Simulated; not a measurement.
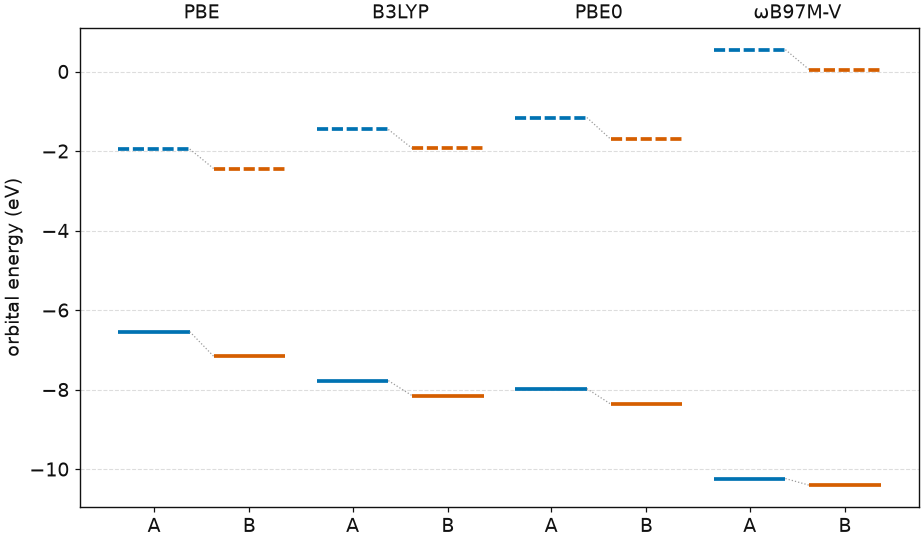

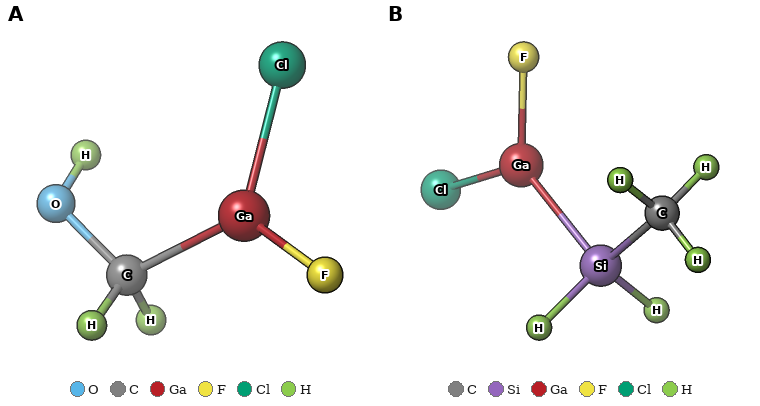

One change: A, CH₃ClFGaO (SMILES O[CH2][Ga]([F])[Cl]), becomes B, CH₅ClFGaSi (SMILES C[SiH2][Ga]([F])[Cl]). CH₃O (bound through C) on Ga is replaced by CH₅Si (bound through Si). HOMO (solid) and LUMO (dashed) computed in def2-TZVPP at PBE0-D4/def2-TZVP geometries, both minima by their frequencies, gas phase. Empty levels above zero depend strongly on the basis.

Q: What does the change do to HOMO and LUMO?

A: PBE: the HOMO falls by 0.62 eV, the LUMO falls by 0.49 eV, and the separation goes from 4.59 to 4.72 eV. B3LYP: the HOMO falls by 0.38 eV, the LUMO falls by 0.48 eV, and the separation goes from 6.32 to 6.22 eV. PBE0: the HOMO falls by 0.39 eV, the LUMO falls by 0.55 eV, and the separation goes from 6.82 to 6.66 eV. ωB97M-V: the HOMO falls by 0.17 eV, the LUMO falls by 0.50 eV, and the separation goes from 10.79 to 10.45 eV.

Q: Do the functionals agree on the effect?

A: They agree on the direction for both levels; the HOMO shift lies between −0.62 and −0.17 eV and the LUMO shift between −0.55 and −0.48 eV, while the separations themselves differ by up to 6.2 eV between functionals.

Note: one conformer of each flexible molecule.
